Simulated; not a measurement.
# Si on Ni(111): the work function

The potential energy of an electron, averaged over planes parallel to the surface, for a clean slab of Ni(111) and one with Si on its upper face (PBE). Zero is each slab's Fermi level.

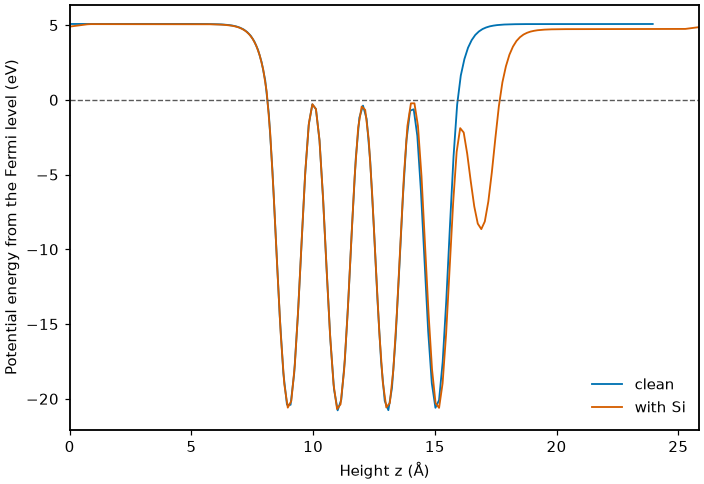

There is one Si atom to 10.7 Å² of surface. Si lowers the work function of the covered face from 5.07 to 4.73 eV; the bare lower face of the same slab stays at 5.07 eV. A drop means that the layer carries a dipole with its positive end outwards, of 0.02 e Å for each adsorbate. The slopes at the cell's edges are the counter-step of the dipole correction.

Values given without a source come from calculations.

Wall times of the underlying runs (PBE, spin-polarised, cutoff 420 eV), all on 4 threads of Arm Neoverse V1, shared host:

| run | formula | atoms | k-mesh | wall time |
| --- | --- | --- | --- | --- |
| relaxation of atoms | Ni | 4 | 12×12×1 | 28 s |
| relaxation of atoms and DOS | SiNi8 | 18 | 6×6×1 | 13 min |
